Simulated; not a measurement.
**Simulated STM of Cr monolayer on Rh(100), started ferromagnetic**

Aim: Tersoff-Hamann images and vacuum spectra of Cr monolayer on Rh(100), started ferromagnetic.

Program: an electronic-structure code. Level of theory: plane-wave DFT, PBE, built-in PAW, in the first sound run; inputs show where later runs differ. Results are calculated unless marked as measured.

In doubt: warnings of the run leave room for a lower electronic state, so energies may not be the lowest and differences between runs may mislead.

### Step 1. Set-up

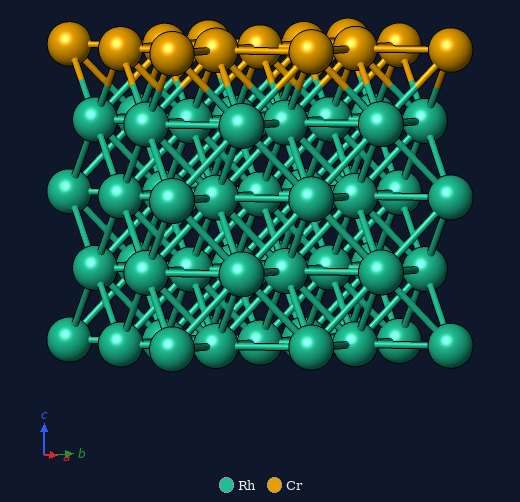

Start, viewed from the side, with the c axis up; rhodium teal, chromium orange. 2×2×1 cells are drawn. Some periodic images of atoms are drawn too.

The cell holds 10 atoms: 8 Rh and 2 Cr. Cell: a = 3.800 Å, b = 3.800 Å, c = 24.576 Å, α = 90.0°, β = 90.0°, γ = 90.0°. Vacuum lies along c.

### Step 2. Relaxing the slab

The structure is relaxed first, because levels and dipoles at a surface follow the positions of the outer atoms.

Contents of input.yaml:

```yaml
crystal:
  lattice:
    - [3.8, 0.0, 0.0]
    - [0.0, 3.8, 0.0]
    - [0.0, 0.0, 24.575915493]
  atoms:
    - { symbol: Rh, position: [0.0, 0.0, 0.3458670747] }
    - { symbol: Rh, position: [0.5, 0.5, 0.3458670747] }
    - { symbol: Rh, position: [0.0, 0.5, 0.4231785385] }
    - { symbol: Rh, position: [0.5, 0.0, 0.4231785385] }
    - { symbol: Rh, position: [0.0, 0.0, 0.5004900022] }
    - { symbol: Rh, position: [0.5, 0.5, 0.5004900022] }
    - { symbol: Rh, position: [0.0, 0.5, 0.577801466] }
    - { symbol: Rh, position: [0.5, 0.0, 0.577801466] }
    - { symbol: Cr, position: [0.0, 0.0, 0.6541329253], spin: 3.0 }
    - { symbol: Cr, position: [0.5, 0.5, 0.6541329253], spin: 3.0 }
magnetization:
  spin_polarized: true
kpoints:
  mp_grid: { grid: [7, 7, 1] }
hamiltonian:
  xc: pbe
scf:
  occupations: { method: fermi_dirac, width: 0.1 }
  convergence: { dr2_threshold: 1.0e-08 }
efield:
  axis: 3
  dipole_correction: true
  ramp_position: 0.97
  ramp_width: 0.06
relax:
  f_tol: 0.015
  max_steps: 90
  constraints: [{ sites: [0, 1, 2, 3] }]
output:
  write_potential: true
  write_density: true
  volumetric_format: npy
```

Run with:

```console
$ dft run input.yaml --threads 4 --pin off --max-ram 12288MiB --backend cpu --events-out ev --progress --plain --runs-dir out
```

Numbers of over 12 decimals in the logs are rounded to 6 here.

What it wrote:

```text
Engine: dft, aarch64-unknown-linux-gnu
Pseudopotentials: kind: paw
Pseudopotential: Rh, paw, valence charge 17, recommended cutoff 420 eV (normal), Rh.paw
Pseudopotential: Cr, paw, valence charge 14, recommended cutoff 420 eV (normal), Cr.paw
Functional definition: PBE
  parameter kappa = 0.804
  parameter beta = 0.066725
  exchange = pbe_x(kappa = kappa, mu = beta*pi^2/3)
  correlation = pbe_c(beta = beta)
Crystal: 10 atoms, lattice volume = 354.876 Å³
Basis set: ecut = 420 eV, 6923 PW (Γ), exchange–correlation on 54×54×360 points (8 copies of the dense FFT grid, shifted against one another)
Bands: 102, of which v1, the nominal top of the filled ones, is band 82 counted from 1 (81 counted from 0)
Symmetry: 16 space group operations
k-points: 10 of 49
Non-local potential: Rh, projectors of the file, l = 0: 3, l = 1: 2, l = 2: 2, l = 3: 1
Non-local potential: Cr, projectors of the file, l = 0: 3, l = 1: 2, l = 2: 3, l = 3: 1
PAW form: soft (Blöchl's): semilocal exchange-correlation on the pseudo side does not see the compensation charge
PAW one-centre angular grid: Rh, 590 points (default); XC on 64 Gauss nodes
PAW one-centre angular grid: Cr, 590 points (default); XC on 64 Gauss nodes
Initial density: superposition of atomic densities (neutral atoms: chi_scale 0, normalization atom)
Starting moments: Σ|m| = 6 μB on 2 of 10 sites
Initial wavefunctions: pseudopotential atomic-orbital guess
Functional: x = pbe(κ = 0.804, μ = 0.219515), c = pbe(β = 0.066725)
SCF iter   1: F=—  HF=-57978.691814 eV  |F-HF|=—  |Δ(HF+E_count)|=         —  Δρ=3.95e-2 (↑3.95e-2 ↓3.40e-2)  dr2=2.84e1  dr2_m=1.53e-1  M=5.419 μB ∫|m|=5.992 μB  β_m=1.00  ethr=3.10e-3  p=-0.000 e·Å  D=-6.32e-7 V/Å  ΔV_dip=0.00 eV  dr2_dipole=2.43e-1  V_vac-E_F(+/−)=5.81/5.81 eV  ⟨swp⟩=7.5  Hψ=8744  notcnv=0  defer=6
Mixer restart at iter 1: flushing history
efield: sawtooth ramp at fractional position 0.9700 (set: `efield.ramp_position`, or a place that a band, a saddle search or an elastic batch's reference lends), width 0.0600; the density the first Hamiltonian is built on has a dipole p = -0.000 e·Å; the dipole correction subtracts the counter field D = -6.32e-7 V/Å, which shifts the + side's vacuum level by +0.00 eV against the − side's; the planar-averaged density in the ramp window peaks in size at 3.8e-6 e/Å³
preconditioner: auto → LDOS  [metal: Δε(μ)=0.011 eV  Ē_g=5.485 eV  σ=0.100 eV  W_gap=0.03  n_scr=90 (ndim 8)  ℏωp=18.1 eV  f_vac=0.550  D(μ)=15.08/eV (n_scr^D=132)]
spin=Collinear: LDOS preconditioning applied to the charge; magnetization (m = ρ↑ − ρ↓) channel mixes plain (no charge-response kernel on spin).
SCF iter   2: F=—  HF=-57973.939254 eV  |F-HF|=—  |Δ(HF+E_count)|=    4.75e0  Δρ=1.89e-2 (↑1.36e-2 ↓1.89e-2)  dr2=6.91e0  dr2_m=7.44e-2  M=5.696 μB ∫|m|=6.364 μB  β_m=0.38  ethr=3.10e-3  p=0.018 e·Å  D=9.00e-3 V/Å  ΔV_dip=-0.22 eV  dr2_dipole=2.11e-1  V_vac-E_F(+/−)=5.32/5.54 eV  ⟨swp⟩=3.4  Hψ=4754  notcnv=0  defer=42
density mixer auto → msr1: a metal under ldos (density of states about μ 3.03 of a free-electron gas's, 90 screened modes)
SCF iter   3: F=—  HF=-57973.288545 eV  |F-HF|=—  |Δ(HF+E_count)|=   6.51e-1  Δρ=1.02e-2 (↑7.69e-3 ↓1.02e-2)  dr2=7.82e-1  dr2_m=1.50e-1  M=5.818 μB ∫|m|=6.621 μB  β_m=0.61  ethr=3.10e-3  p=0.048 e·Å  D=2.42e-2 V/Å  ΔV_dip=-0.60 eV  dr2_dipole=5.65e-2  V_vac-E_F(+/−)=4.74/5.34 eV  ⟨swp⟩=2.4  Hψ=3212  notcnv=0  defer=42
SCF iter   4: F=—  HF=-57973.369327 eV  |F-HF|=—  |Δ(HF+E_count)|=   8.08e-2  Δρ=3.17e-3 (↑3.17e-3 ↓2.76e-3)  dr2=5.83e-2  dr2_m=2.49e-2  M=5.887 μB ∫|m|=6.795 μB  β_m=0.69  ethr=4.77e-4  p=0.068 e·Å  D=3.45e-2 V/Å  ΔV_dip=-0.85 eV  dr2_dipole=9.72e-3  V_vac-E_F(+/−)=4.25/5.10 eV  ⟨swp⟩=2.6  Hψ=3174  notcnv=0  defer=38
SCF iter   5: F=—  HF=-57973.476308 eV  |F-HF|=—  |Δ(HF+E_count)|=         —  Δρ=1.12e-2 (↑1.12e-2 ↓8.56e-3)  dr2=4.64e-2  dr2_m=3.11e-1  M=6.635 μB ∫|m|=7.636 μB  β_m=0.69  ethr=3.55e-5  p=0.070 e·Å  D=3.58e-2 V/Å  ΔV_dip=-0.88 eV  dr2_dipole=1.92e-3  V_vac-E_F(+/−)=4.20/5.08 eV  ⟨swp⟩=2.1  Hψ=3324  notcnv=0  defer=37
SCF iter   6: F=—  HF=-57973.435276 eV  |F-HF|=—  |Δ(HF+E_count)|=   4.10e-2  Δρ=2.89e-3 (↑2.89e-3 ↓2.68e-3)  dr2=5.04e-2  dr2_m=1.64e-2  M=6.688 μB ∫|m|=7.785 μB  β_m=0.76  ethr=2.83e-5  p=0.077 e·Å  D=3.95e-2 V/Å  ΔV_dip=-0.97 eV  dr2_dipole=1.81e-3  V_vac-E_F(+/−)=4.04/5.01 eV  ⟨swp⟩=2.1  Hψ=3831  notcnv=0  defer=37
SCF iter   7: F=—  HF=-57973.429307 eV  |F-HF|=—  |Δ(HF+E_count)|=   5.97e-3  Δρ=1.43e-3 (↑1.43e-3 ↓1.05e-3)  dr2=2.58e-2  dr2_m=3.70e-3  M=6.795 μB ∫|m|=7.934 μB  β_m=0.74  ethr=2.83e-5  p=0.075 e·Å  D=3.84e-2 V/Å  ΔV_dip=-0.94 eV  dr2_dipole=6.59e-3  V_vac-E_F(+/−)=4.06/5.00 eV  ⟨swp⟩=2.0  Hψ=3653  notcnv=0  defer=37
SCF iter   8: F=—  HF=-57973.428014 eV  |F-HF|=—  |Δ(HF+E_count)|=   1.29e-3  Δρ=6.78e-4 (↑6.78e-4 ↓5.04e-4)  dr2=6.64e-3  dr2_m=7.02e-4  M=6.768 μB ∫|m|=7.926 μB  β_m=0.80  ethr=1.57e-5  p=0.077 e·Å  D=3.95e-2 V/Å  ΔV_dip=-0.97 eV  dr2_dipole=2.52e-3  V_vac-E_F(+/−)=4.03/5.00 eV  ⟨swp⟩=2.4  Hψ=3542  notcnv=0  defer=37
SCF iter   9: F=—  HF=-57973.430117 eV  |F-HF|=—  |Δ(HF+E_count)|=   2.10e-3  Δρ=8.77e-4 (↑8.77e-4 ↓5.92e-4)  dr2=3.89e-3  dr2_m=1.51e-3  M=6.842 μB ∫|m|=8.013 μB  β_m=0.65  ethr=4.05e-6  p=0.079 e·Å  D=4.05e-2 V/Å  ΔV_dip=-1.00 eV  dr2_dipole=6.45e-4  V_vac-E_F(+/−)=4.03/5.03 eV  ⟨swp⟩=2.3  Hψ=3458  notcnv=0  defer=37
SCF iter  10: F=—  HF=-57973.429668 eV  |F-HF|=—  |Δ(HF+E_count)|=   4.49e-4  Δρ=2.22e-4 (↑2.22e-4 ↓1.11e-4)  dr2=1.62e-4  dr2_m=7.69e-5  M=6.864 μB ∫|m|=8.049 μB  β_m=0.65  ethr=2.37e-6  p=0.080 e·Å  D=4.08e-2 V/Å  ΔV_dip=-1.00 eV  dr2_dipole=4.53e-5  V_vac-E_F(+/−)=4.02/5.02 eV  ⟨swp⟩=2.0  Hψ=2817  notcnv=0  defer=37
SCF iter  11: F=—  HF=-57973.429663 eV  |F-HF|=—  |Δ(HF+E_count)|=   5.72e-6  Δρ=8.14e-5 (↑8.14e-5 ↓8.08e-5)  dr2=9.87e-6  dr2_m=1.94e-5  M=6.867 μB ∫|m|=8.052 μB  β_m=0.69  ethr=9.89e-8  p=0.081 e·Å  D=4.11e-2 V/Å  ΔV_dip=-1.01 eV  dr2_dipole=8.03e-8  V_vac-E_F(+/−)=4.02/5.03 eV  ⟨swp⟩=2.6  Hψ=3827  notcnv=0  defer=37
SCF iter  12: F=—  HF=-57973.429672 eV  |F-HF|=—  |Δ(HF+E_count)|=   8.91e-6  Δρ=2.84e-5 (↑2.84e-5 ↓2.61e-5)  dr2=5.40e-6  dr2_m=1.88e-6  M=6.866 μB ∫|m|=8.046 μB  β_m=0.75  ethr=6.02e-9  p=0.081 e·Å  D=4.11e-2 V/Å  ΔV_dip=-1.01 eV  dr2_dipole=5.44e-8  V_vac-E_F(+/−)=4.02/5.03 eV  ⟨swp⟩=2.8  Hψ=3997  notcnv=0  defer=37
[...]
SCF iter   6: F=—  HF=-57973.682119 eV  |F-HF|=—  |Δ(HF+E_count)|=   1.77e-6  Δρ=2.79e-5 (↑2.79e-5 ↓1.65e-5)  dr2=2.17e-6  dr2_m=1.36e-6  M=6.364 μB ∫|m|=7.316 μB  β_m=0.63  ethr=4.18e-9  p=0.083 e·Å  D=4.24e-2 V/Å  ΔV_dip=-1.04 eV  dr2_dipole=1.02e-7  V_vac-E_F(+/−)=3.98/5.02 eV  ⟨swp⟩=2.4  Hψ=3235  notcnv=0  defer=39
SCF iter   7: F=—  HF=-57973.682118 eV  |F-HF|=—  |Δ(HF+E_count)|=   6.47e-7  Δρ=3.28e-6 (↑3.28e-6 ↓2.46e-6)  dr2=5.67e-7  dr2_m=1.66e-8  M=6.365 μB ∫|m|=7.316 μB  β_m=0.64  ethr=1.32e-9  p=0.083 e·Å  D=4.24e-2 V/Å  ΔV_dip=-1.04 eV  dr2_dipole=2.55e-7  V_vac-E_F(+/−)=3.98/5.02 eV  ⟨swp⟩=2.3  Hψ=3162  notcnv=0  defer=39
SCF iter   8: F=—  HF=-57973.682118 eV  |F-HF|=—  |Δ(HF+E_count)|=   3.91e-8  Δρ=2.83e-6 (↑2.83e-6 ↓1.82e-6)  dr2=1.46e-7  dr2_m=1.28e-8  M=6.365 μB ∫|m|=7.316 μB  β_m=0.64  ethr=3.46e-10  p=0.083 e·Å  D=4.24e-2 V/Å  ΔV_dip=-1.04 eV  dr2_dipole=5.85e-8  V_vac-E_F(+/−)=3.98/5.02 eV  ⟨swp⟩=1.7  Hψ=2472  notcnv=0  defer=39
SCF iter   9: F=—  HF=-57973.682118 eV  |F-HF|=—  |Δ(HF+E_count)|=   8.79e-9  Δρ=9.38e-7 (↑7.71e-7 ↓9.38e-7)  dr2=1.02e-8  dr2_m=1.82e-9  M=6.365 μB ∫|m|=7.316 μB  β_m=0.68  ethr=8.88e-11  p=0.083 e·Å  D=4.24e-2 V/Å  ΔV_dip=-1.04 eV  dr2_dipole=4.09e-9  V_vac-E_F(+/−)=3.98/5.02 eV  ⟨swp⟩=1.8  Hψ=2568  notcnv=0  defer=39
SCF iter  10: F=—  HF=-57973.682118 eV  |F-HF|=—  |Δ(HF+E_count)|=   5.10e-9  Δρ=5.20e-7 (↑5.20e-7 ↓4.86e-7)  dr2=5.83e-10  dr2_m=7.62e-10  M=6.365 μB ∫|m|=7.316 μB  β_m=0.79  ethr=6.24e-12  p=0.083 e·Å  D=4.24e-2 V/Å  ΔV_dip=-1.04 eV  dr2_dipole=1.18e-10  V_vac-E_F(+/−)=3.98/5.02 eV  ⟨swp⟩=2.2  Hψ=3078  notcnv=0  defer=39
SCF iter  11: F=—  HF=-57973.682118 eV  |F-HF|=—  |Δ(HF+E_count)|=   1.54e-9  Δρ=4.62e-7 (↑4.62e-7 ↓3.14e-7)  dr2=1.23e-8  dr2_m=1.05e-10  M=6.365 μB ∫|m|=7.316 μB  β_m=0.70  ethr=1.00e-12  p=0.083 e·Å  D=4.24e-2 V/Å  ΔV_dip=-1.04 eV  dr2_dipole=4.30e-9  V_vac-E_F(+/−)=3.98/5.02 eV  ⟨swp⟩=3.0  Hψ=4123  notcnv=0  defer=39
SCF iter  12: F=-57973.682118 eV  HF=-57973.682118 eV  |F-HF|=1.22e-9  |Δ(HF+E_count)|=  3.06e-10  Δρ=1.92e-7 (↑1.92e-7 ↓1.36e-7)  dr2=1.07e-9  dr2_m=2.97e-11  M=6.365 μB ∫|m|=7.316 μB  ethr=1.00e-12  p=0.083 e·Å  D=4.24e-2 V/Å  ΔV_dip=-1.04 eV  dr2_dipole=3.09e-10  V_vac-E_F(+/−)=3.98/5.02 eV  ⟨swp⟩=5.7  Hψ=11449  notcnv=0
SCF 5 converged in 12 iterations: F = -57973.682118 eV  dr2 = 1.07e-9
relax step   5: F+E_penalty+E_count = -57973.68211842 eV  Δ(F+E_penalty+E_count) = -9.820e-4 eV  max|allowed force component| = 1.435e-2 eV/Å  Δτ_max = 0.0127 Å  (12 SCF iters, accepted)
NSCF: frozen V_eff on 10 k-points
the band table was solved once a step of the walk had ended and its energy, with any forces and stress, was formed, with the checks that follow a solve (9675 applications of the Hamiltonian). They found nothing against the state; the energy, forces and stress were not computed again (output.eigenvalues in the input reference)
WARN: The output density's exchange-correlation potential varies sharply where the density is thin. Do not read a vacuum level from v_tot or v_xc, or from such a field of the output density. On a cell that repeats whose density bears no net charge and no dipole along the vacuum's axis use v_es (v_loc + v_h of the components); under efield.dipole_correction with no amplitude use v_es + v_field, which holds any externa [...]
WARN: an SCF from antiferromagnetic starting moments (0.00, 0.00, 0.00, 0.00, 0.00, 0.00, 0.00, 0.00, -3.00, 3.00 Bohr magnetons, atom by atom) was not made, by what the run has read of turns of its moments that order reads lower: the deck asks for what bars it, or types moments that do (magnetization.spin_polarized, in the input reference, names some of the keys), or the run goes by scf.lower_state_search: light, the default, which as a rule tries one only behind a close that has lost an order of both signs, or on which an open d or half-filled 4f shell of a PAW file has lost a moment that was set nearer to Hund's than to what is left; [rest of the remark cut]
SCF converged after 12 iterations
Magnetization: 6.3649 μB (85.1824 up, 78.8176 down)
Absolute magnetization: 7.3043 μB (∫|ρ↑−ρ↓|, with the PAW one-centre terms)
Spin contamination: 0.9740 ħ² per cell (⟨S²⟩ above its minimum at these occupations)
Per-site moments (μB) at R_I (Å): [(-0.0060942, 1.108390), (-0.0060942, 1.108390), (-0.022684, 1.108264), (-0.022684, 1.108264), (-0.045890, 1.108264), (-0.045890, 1.108264), (-0.089645, 1.046866), (-0.089645, 1.046866), (2.764258, 1.046866), (2.764258, 1.046866)]
Free energy (F): -57973.682118 eV
Harris-Foulkes:  -57973.682118 eV  (|F-HF|=1.22e-9)
Internal energy: -57973.214892 eV  (E = F + TS)
E sigma→0 (E₀):  -57973.448505 eV
Entropy (-TS):   -0.467226 eV (-46.723 meV/atom)
Fermi energy:    5.505713 eV
Dipole field:    D = 0.042381 V/Å  (p = 0.083117 e·Å, saw-weighted, corrected)
Work function:   Φ+ = 3.9776 eV   Φ− = 5.0191 eV
Levels:          The Fermi level and band energies are counted from a zero that moves with the ramp; work functions are not
--- Per-component energies (eV) ---
  E_band       = -3619.802412
  E_kinetic    = 5267.594227
  E_local      = -284917.251198  (includes V_loc(G=0)·N_el)
  E_nonlocal   = 3008.888869
  E_hartree    = 139128.037236
  E_xc         = -2047.669476
  E_vxc        = -2575.334718  (∫ρ·V_xc dr)
  E_paw        = -31094.028488  (= ΣΔE_a)
  E_vpaw       = -2660.549578  (= ΣTr[D̂ρ^β])
  E_aug_tail   = 0.007679  (compensation charges beyond the density's cutoff)
  E_efield     = 0.001761  (sawtooth field / dipole correction)
  E_vefield    = 0.770962  (∫n·V_field dr)
  E_ewald      = 112681.204497
  E_smearing   = -0.467226  (= −TS)
  E_closure    = 0.000000  (closes the sum)
  Σ components = -57973.682118   (vs F -57973.682118, Δ=0.00e0)
--- Forces (eV/Å), atoms counted from 1 ---
  atom   1  Rh     0.00000000     0.00000000     0.27315496
  atom   2  Rh     0.00000000     0.00000000     0.27315496
  atom   3  Rh    -0.00000000     0.00000000    -0.27401207
  atom   4  Rh    -0.00000000     0.00000000    -0.27401207
  atom   5  Rh    -0.00000000    -0.00000000    -0.00693907
  atom   6  Rh    -0.00000000    -0.00000000    -0.00693907
  atom   7  Rh     0.00000000     0.00000000     0.01434641
  atom   8  Rh     0.00000000     0.00000000     0.01434641
  atom   9  Cr    -0.00000000    -0.00000000    -0.00655849
  atom  10  Cr    -0.00000000    -0.00000000    -0.00655849
  max |Σ_I F_I| component: 1.65e-5 eV/Å
--- Band table (eV; the first three rows and the last of 20) ---
  k-point 0 ↑: bands = [... 78 lower, 5.5871, 5.5871, 5.5991, 5.6811, 5.6811, 5.7626, 5.8381, 6.0430, ... 16 higher]
  k-point 1 ↑: bands = [... 78 lower, 5.3484, 5.3860, 5.4233, 5.5383, 5.6313, 5.6671, 5.6756, 5.7658, ... 16 higher]
  k-point 2 ↑: bands = [... 78 lower, 4.7646, 4.8261, 4.8715, 5.0388, 5.1873, 5.2940, 5.4019, 5.4666, ... 16 higher]
  k-point 9 ↓: bands = [... 78 lower, 5.6869, 5.7269, 5.8166, 5.8505, 5.8852, 5.8941, 5.9058, 6.4727, ... 16 higher]
--- Relaxed structure (5 steps of the walk, 5 accepted, 0 SCFs on fresh bases) ---
  F+E_penalty+E_count = -57973.68211842 eV   max|allowed force component| = 1.435e-2 eV/Å
  atoms:
    - { symbol: Rh, position: [0.0, 0.0, 0.3458670747] }
    - { symbol: Rh, position: [0.500000, 0.500000, 0.3458670747] }
    - { symbol: Rh, position: [0.0, 0.500000, 0.4231785385] }
    - { symbol: Rh, position: [0.500000, 0.0, 0.4231785385] }
    - { symbol: Rh, position: [0, 0, 0.500472] }
    - { symbol: Rh, position: [0.500000, 0.500000, 0.500472] }
    - { symbol: Rh, position: [7.275554090325183e-18, 0.500000, 0.583592] }
    - { symbol: Rh, position: [0.500000, 0, 0.583592] }
    - { symbol: Cr, position: [-2.614821246237171e-18, 0, 0.652052] }
    - { symbol: Cr, position: [0.500000, 0.500000, 0.652052] }
```

Elapsed: 3.1 min, on 4 threads of Arm Neoverse V1, shared host; peak memory 1.3 GiB.

Relaxation path:

```csv
step,energy less that of the first step (eV),largest force component (eV/Å)
1,0.0000,1.3952
2,-0.2240,0.3227
3,-0.2459,0.2093
4,-0.2515,0.0778
5,-0.2524,0.0143
```

Forces are held to the 16 operations that the run works with; a distortion that breaks them can't arise in this run.

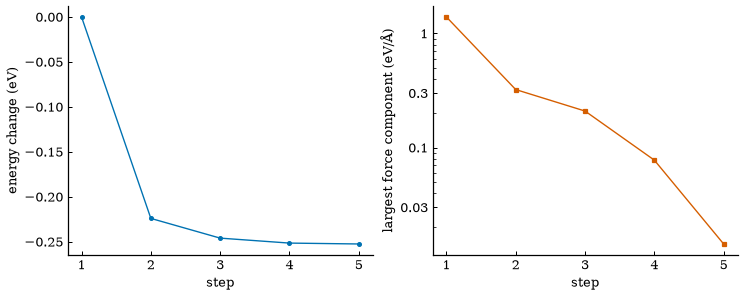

Energy and largest force along the relaxation.

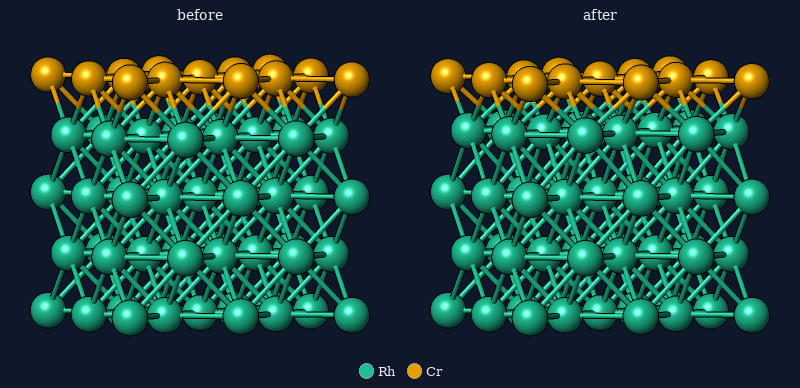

The structure before and after the relaxation, drawn at the same scale.

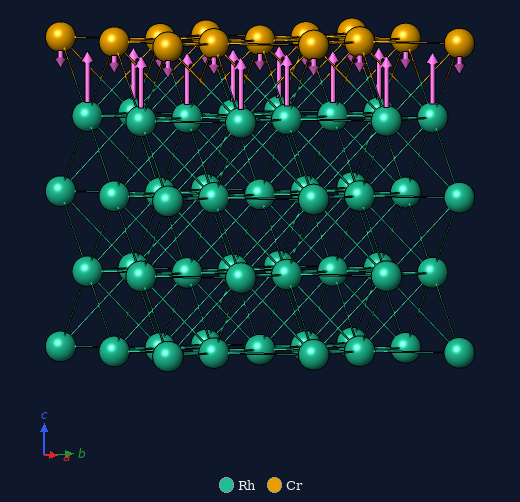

Displacements in the relaxation, exaggerated; the longest in the cell stands for 0.14 Å. 2×2×1 cells are drawn. Some periodic images of atoms are drawn too.

The atoms that moved most (Å):

```csv
atom,dx,dy,dz,length
Rh7,0.000,0.000,0.142,0.142
Rh8,0.000,0.000,0.142,0.142
Cr10,0.000,0.000,-0.051,0.051
Cr9,0.000,0.000,-0.051,0.051
```

The relaxed structure:

```cif
data_structure
_symmetry_space_group_name_H-M 'P 1'
_symmetry_Int_Tables_number 1
_cell_length_a 3.8000
_cell_length_b 3.8000
_cell_length_c 24.5759
_cell_angle_alpha 90.000
_cell_angle_beta 90.000
_cell_angle_gamma 90.000
_cell_volume 354.88
loop_
_atom_site_label
_atom_site_type_symbol
_atom_site_fract_x
_atom_site_fract_y
_atom_site_fract_z
_atom_site_occupancy
Rh1 Rh 0.00000 0.00000 0.34587 1
Rh2 Rh 0.50000 0.50000 0.34587 1
Rh3 Rh 0.00000 0.50000 0.42318 1
Rh4 Rh 0.50000 0.00000 0.42318 1
Rh5 Rh 0.00000 0.00000 0.50047 1
Rh6 Rh 0.50000 0.50000 0.50047 1
Rh7 Rh 0.00000 0.50000 0.58359 1
Rh8 Rh 0.50000 0.00000 0.58359 1
Cr9 Cr 0.00000 0.00000 0.65205 1
Cr10 Cr 0.50000 0.50000 0.65205 1
```

Numbers from this step:

| Item | Value |
| --- | --- |
| energy at zero smearing | -57973.4485 eV |
| total moment | 6.365 μB |
| work function, upper face | 3.978 eV |
| work function, lower face | 5.019 eV |
| dipole along the normal | 0.08312 e·Å |
| step between the vacuum levels | -1.042 eV |

Site moment by atom:

```csv
atom,site moment (μB)
Rh1,-0.01
Rh2,-0.01
Rh3,-0.02
Rh4,-0.02
Rh5,-0.05
Rh6,-0.05
Rh7,-0.09
Rh8,-0.09
Cr9,2.76
Cr10,2.76
```

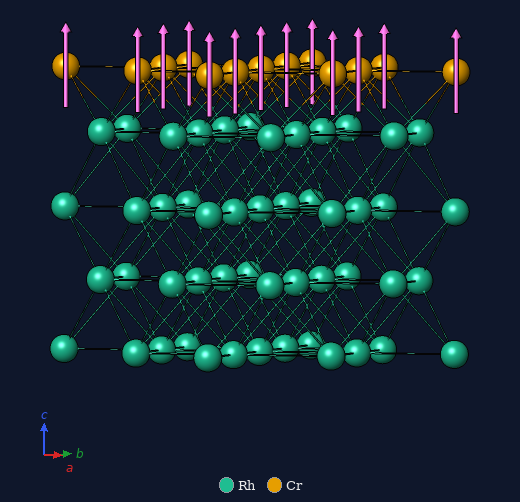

Site moment as arrows, the longest 2.76 μB. Up and down stand for the sign. Arrows give size and sign along the axis of quantisation, drawn up and down the page. 2×2×1 cells are drawn. Some periodic images of atoms are drawn too.

The relaxation took 5 steps and lowered the energy by 0.25 eV; the largest force on the free atoms ends at 0.014 eV/Å.

The work function of the upper face is 3.98 eV.

(Part 1 of 4 ends here.)

[Logs are printed without paths, hosts, clocks, repeated set-up lines and the standing remarks that a program may print on its own settings, such as how far it seeks lower states.]

[Hosts, paths, dates, database ids (printed as entryN), source tags and the programs' standing remarks are cut or masked in the printed files.]
